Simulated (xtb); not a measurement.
# Run report: C2H6AlBFN, single-point calculation

C2H6AlBFN, computed with PTB, in an applied electric field (xtb 6.7.1 later snapshot).

The geometry was optimised with GFN2-xTB.

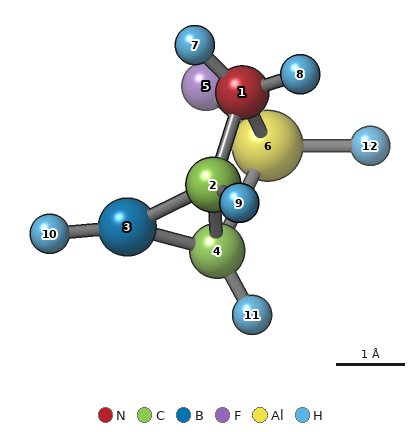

Fig. 1: The input geometry (ball-and-stick view, seen at a tilt; atoms are numbered from 1 in the order of the input). Sticks mark near contacts.

## Input (input.xyz)
```
12

N     -0.58426    -0.81761     0.73295
C      0.69388    -0.04893     0.69388
B      1.60726    -0.16137    -0.55485
C      0.66269     0.98340    -0.45180
F     -1.65214    -0.66635    -2.02307
Al    -1.24175     0.36317    -0.79263
H     -0.41470    -1.82301     0.70162
H     -1.08259    -0.63252     1.60276
H      1.05886     0.20564     1.68670
H      2.46617    -0.75085    -1.05274
H      0.88715     2.03237    -0.31534
H     -2.32345     1.26096    -0.19346
```

## File input.inp
```
$chrg 0
$spin 0
$end
```

Launched with:
```bash
xtb --ptb --input input.inp --sp --efield 0.02,0.0,0.0 -- input.xyz > input.out 2> xtb.err
```

## What the program printed
```
* xtb version 6.7.1
   ID    Z sym.   atoms
    1    7 N      1
    2    6 C      2, 4
    3    5 B      3
    4    9 F      5
    5   13 Al     6
    6    1 H      7-12

           -------------------------------------------------
          |                Calculation Setup                |
           -------------------------------------------------

          program call               : xtb --ptb --input input.inp --sp --efield 0.02,0.0,0.0 -- input.xyz
          coordinate file            : input.xyz
          omp threads                :                     1

   --------------------------------------
   --- external electric field / a.u. ---
   x =   0.0200 y =   0.0000 z =   0.0000
   --------------------------------------

           -------------------------------------------------
          |                      P T B                      |
           -------------------------------------------------

                              @@@ @

          ...................................................
          :                      SETUP                      :
          :.................................................:
          :  # atomic orbitals                 108          :
          :  # shells                           48          :
          :  # electrons                        32          :
          :  # open shells                       0          :
          :  max. iterations                     2          :
          :  Hamiltonian                       PTB          :
          :  PC potential                    false          :
          :  electronic temp.          300.0000000     K    :
          :  -> integral cutoff          0.2500000E+02      :
          :  verbosity level                     2          :
          ...................................................

          --- Calculation progress: ---
              1st iteration...
              2nd iteration...
          --- Two-step SCF done. ---

           -------------------------------------------------
          |                Property Printout                |
           -------------------------------------------------

    * Orbital Energies and Occupations

         #    Occupation            Energy/Eh            Energy/eV
      -------------------------------------------------------------
         1        2.0000           -1.3643807             -37.1267
       ...           ...                  ...                  ...
         4        2.0000           -0.7313569             -19.9012
         5        2.0000           -0.6826931             -18.5770
         6        2.0000           -0.6508511             -17.7106
         7        2.0000           -0.6130190             -16.6811
         8        2.0000           -0.5932389             -16.1429
         9        2.0000           -0.5826768             -15.8554
        10        2.0000           -0.5740618             -15.6210
        11        2.0000           -0.5155329             -14.0284
        12        2.0000           -0.5081864             -13.8285
        13        2.0000           -0.4566300             -12.4255
        14        2.0000           -0.3798590             -10.3365
        15        2.0000           -0.3511365              -9.5549
        16        2.0000           -0.3144943              -8.5578 (HOMO)
        17                          0.0149634               0.4072 (LUMO)
        18                          0.1069288               2.9097
        19                          0.1661032               4.5199
        20                          0.1878195               5.1108
        21                          0.2052103               5.5841
        22                          0.2235644               6.0835
        23                          0.2771859               7.5426
        24                          0.2777531               7.5580
        25                          0.3164842               8.6120
        26                          0.3405071               9.2657
        27                          0.3554132               9.6713
       ...                                ...                  ...
       108                        497.3299490           13533.0367
      -------------------------------------------------------------
                  HL-Gap            0.3294577 Eh            8.9650 eV
             Fermi-level            0.0000000 Eh            0.0000 eV

    * Atomic partial charges (q)     Shell populations (p)
    ------------------------------------------------------------------------------------
      #  sym   q                     1          2          3          4          5
    ------------------------------------------------------------------------------------
      1  N     0.01249               0.75798    0.29500    2.76043    1.02600    0.14810
      2  C    -0.10360               0.52979    0.25495    2.15692    0.79632    0.36563
      3  B     0.15820               0.53244    0.20400    1.47092    0.35881    0.27564
      4  C    -0.20878               0.55815    0.28708    2.17988    0.98673    0.19693
      5  F    -0.35038               1.29768    0.48350    3.97962    1.58254    0.00704
      6  Al    0.45011               0.45690    0.16041    1.01478    0.26274    0.65506
      7  H     0.07003               0.60205    0.10230    0.22562
      8  H     0.04531               0.61544    0.10662    0.23262
      9  H     0.03320               0.67197    0.14023    0.15460
     10  H    -0.00587               0.71789    0.18461    0.10336
     11  H     0.02668               0.66248    0.14098    0.16986
     12  H    -0.12740               0.79246    0.29828    0.03665
    ------------------------------------------------------------------------------------
      total:   0.00000

Wiberg/Mayer (AO) data.
largest (>0.10) Wiberg bond orders for each atom

 ---------------------------------------------------------------------------
     #   Z sym  total        # sym  WBO       # sym  WBO       # sym  WBO
 ---------------------------------------------------------------------------
     1   7      3.451 --     8      1.062     7      1.033     2      0.860
                             6      0.481
     2   6      3.912 --     9      1.001     3      0.998     4      0.898
                             1      0.860     6      0.102
     3   5      3.146 --     4      1.122     2      0.998    10      0.967
     4   6      3.864 --     3      1.122    11      0.987     2      0.898
                             6      0.740
     5   9      1.035 --     6      0.952
     6  13      3.243 --     5      0.952    12      0.890     4      0.740
                             1      0.481     2      0.102
     7   1      1.084 --     1      1.033
     8   1      1.117 --     1      1.062
     9   1      1.047 --     2      1.001
    10   1      1.043 --     3      0.967
    11   1      1.057 --     4      0.987
    12   1      1.007 --     6      0.890
 ---------------------------------------------------------------------------

Topologies differ in total number of bonds
Writing topology from bond orders to xtbtopo.mol

 --------------------------------------
    Molecular dipole moment (a.u.)
    X        Y        Z
 --------------------------------------
    1.5333  -0.4982   1.6244
 --------------------------------------
    Total dipole moment (a.u. / Debye):
    2.2886   5.8170

 --------------------------------------
    Molecular quadrupole tensor: (a.u.)
         X         Y         Z
    X   -3.2945
    Y   -1.8570    4.3209
    Z  -13.2761   -4.5893   -1.0264

------------------------------------------------------------------------
------------------------------------------------------------------------
 total:
 *  cpu-time:     0 d,  0 h,  0 min,  0.021 sec
 * ratio c/w:     1.000 speedup
 SCF:
 *  cpu-time:     0 d,  0 h,  0 min,  0.019 sec
 * ratio c/w:     1.000 speedup
```

## Results in brief

```json
{"quantity": "outcome", "value": "converged"}
{"quantity": "electrons treated", "value": "32"}
{"quantity": "HOMO", "value": "−8.56 eV"}
{"quantity": "LUMO", "value": "0.41 eV"}
{"quantity": "dipole moment", "value": "5.82 D"}
{"quantity": "hardware", "value": "1 thread of Arm Neoverse V1, 24 GiB of memory available, shared host"}
{"quantity": "peak memory", "value": "0.072 GiB"}
```
